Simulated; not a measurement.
# Where Mg sits on Rh(100)

Mg atoms on one face of a Rh(100) slab of four planes, one for every four atoms of the outermost plane. The atoms were relaxed with PBE. Deeper planes are drawn paler.

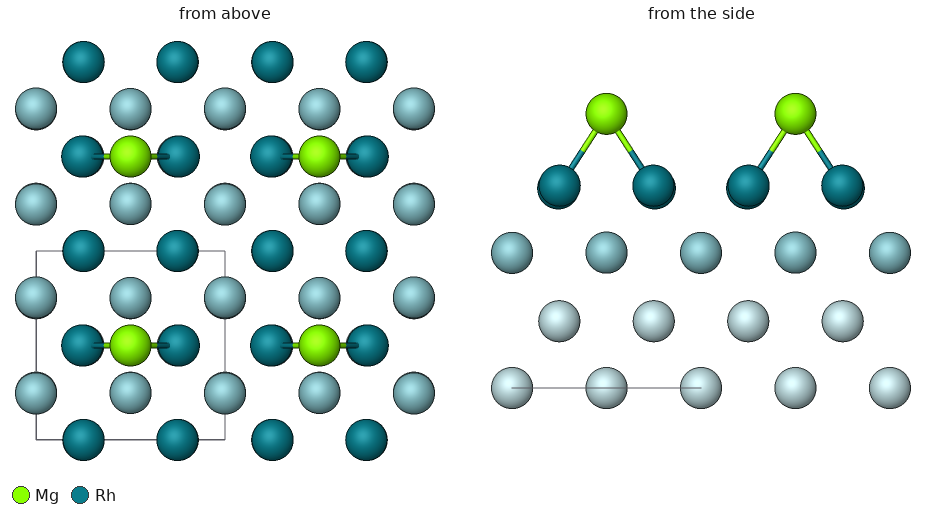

Each Mg sits on a bridge between two atoms, 2.08 Å above the outermost plane of Rh, with Mg–Rh distances of 2.52 Å. Whether another site would be lower in energy isn't told by this run.

Measured cost: 5.3 min on 4 threads of Arm Neoverse V2, shared host (relaxation of atoms and DOS, PBE, MgRh16, 17 atoms, k-mesh 6×6×1, cutoff 420 eV).
